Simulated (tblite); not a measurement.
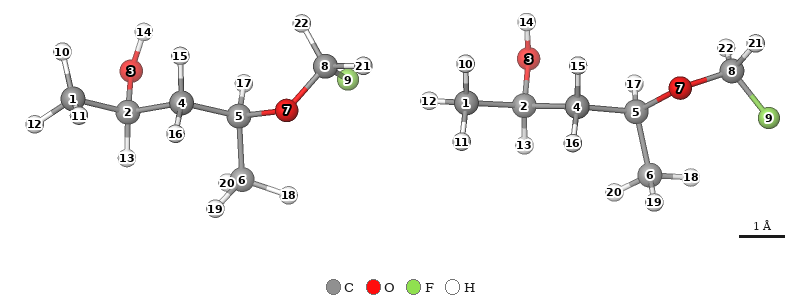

Two geometries of C₆H₁₃FO₂, drawn at one scale. One is the start of a relaxation, the other its converged end. The picture is a ball-and-stick view, seen at a tilt.

Computed with GFN2-xTB geometry optimisation, gas phase (tblite). 

Q: Which of the two is the end point?

A: The right one is the relaxed one. Over 164 geometry steps the energy falls by 61.8 kJ/mol. The atom that moves furthest after the best rigid fit is H22 (1.33 Å). By element the largest moves are H 1.33 Å, F 1.29 Å, O 0.53 Å, C 0.25 Å. Among the contacts that change: C4–H16 1.141 → 1.089 Å, C1–H12 1.128 → 1.087 Å, O3–H14 1.005 → 0.965 Å, O7–C8 1.388 → 1.357 Å. Bond angles that change, for instance: O3–C2–H13 113.9° → 104.3°, C6–C5–O7 105.1° → 111.8°, C5–O7–C8 111.7° → 116.7°. Groups turn about C5–O7 by about 45°, C5–C6 by about 35°, C1–C2 by about 30°.

Cost: the GFN2-xTB geometry optimisation behind this (22 atoms in its input) needed 0.9 s of wall time on one thread of Arm Neoverse V2, with a peak memory of 0.18 GiB. The host was shared with other jobs.
